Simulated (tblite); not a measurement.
## C4H10OSi: nudged elastic band

C4H10OSi, computed with GFN2-xTB climbing-image nudged elastic band, gas phase (tblite 0.8.0).

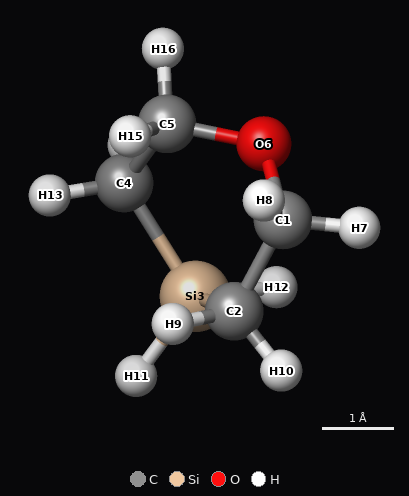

**Figure 1.** The structure as given in the input (ball-and-stick view, seen at a tilt; atoms are numbered from 1 in the order of the input).

### The input
```
{"job": {"xc": "GFN2-xTB", "basis": "xTB", "kind": "neb"}, "charge": 0, "multiplicity": 1}
C      1.495227    -0.447036     0.384087
C      1.160038     0.907715    -0.246013
Si    -0.612976     1.357883     0.281653
C     -1.589864    -0.187906    -0.259549
C     -0.623249    -1.371129    -0.159507
O      0.356179    -1.148209     0.837977
H      2.098455    -0.311451     1.284468
H      2.060011    -1.080475    -0.318672
H      1.206687     0.839869    -1.333895
H      1.895403     1.651039     0.052626
H     -1.066119     2.548197    -0.446859
H     -0.694559     1.571469     1.727449
H     -1.982147    -0.105415    -1.272103
H     -2.441136    -0.350157     0.399290
H     -0.132855    -1.554804    -1.124414
H     -1.144458    -2.286593     0.136321
```

The first line tells a small driver script what to run in tblite; the rest is the geometry in Å.

Command:
```bash
OMP_NUM_THREADS=1 python <driver script> task.json out
```

### Log
```
image   E - E0 / eV
  0       0.0000
  1       0.0568
  2       0.2991
  3       0.4232
  4       0.1416
  5      -0.0582
  6      -0.1023
```

### Key numbers

| quantity | value |
| --- | --- |
| outcome | converged |
| forward barrier | 0.423 eV |
| hardware | 1 CPU thread, shared host |
| wall time | 1.7 s |
| peak memory | 0.19 GiB |

Hardware used: one thread of AMD EPYC 7B13. The machine was shared with other jobs.
